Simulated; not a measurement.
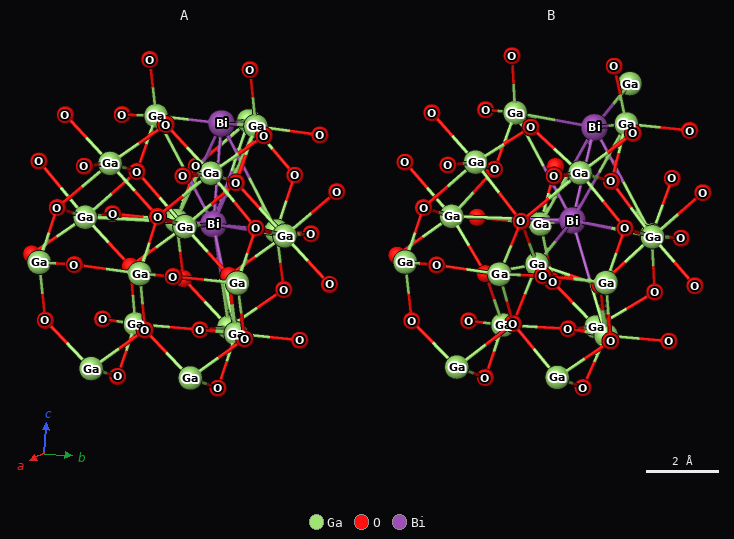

Two geometries of a defect cell of composition Ga$_{48}$O$_{70}$Bi$_{2}$, drawn at one scale. One is the start of a relaxation, the other its converged end. Style: ball-and-stick. Shown: the atoms within 5.0 Å of the atom that moves most (axes of the cell of the calculation (origin shifted)), slightly off an axis.

These are results of DFT, PBEsol, PAW, plane waves, not measurements. Set-up: plane-wave cutoff 420 eV; k-point mesh 1 × 1 × 1; mesh shifted by (0.25, 0.25, 0.25); collinear spin; atoms relaxed in a fixed cell; force threshold 0.03 eV/Å; at most 80 steps.

Which of the two is the end point?

Answer. Structure B is the relaxed one. After 12 accepted moves (15 points after the start) the energy has fallen by 31.456 eV per cell of the calculation. The largest force component goes from 24 to 0.021 eV/Å. The line search rejected the trial steps at points 10, 12, 14 of the run. The largest moves, 1.34 Å, are those of Ga atoms. Largest moves by element: Ga 1.34 Å, Bi 0.52 Å, O 0.45 Å. The cell doesn't change. Some distances before and after: Bi–Ga 3.489 → 5.051 Å, Ga–O 3.638 → 2.147 Å, Ga–O 2.038 → 3.138 Å, Ga–O 2.086 → 3.140 Å. New bonds form: Ga–O (3.64 → 2.15 Å). Bonds break: Ga–O (2.04 → 3.14 Å), Ga–O (2.09 → 3.14 Å), Ga–O (2.10 → 3.14 Å). Among the angles between lasting bonds that change: O–Ga–Bi 169.7° → 110.5°, Ga–Bi–Bi 92.3° → 139.4°, O–Ga–O 100.8° → 138.8°. The program noted that the starting moments weren't kept. The run took 53 s on 1 × NVIDIA H100 80GB HBM3 with 4 threads of AMD EPYC 7R13 Processor, peak memory 1.9 GiB.
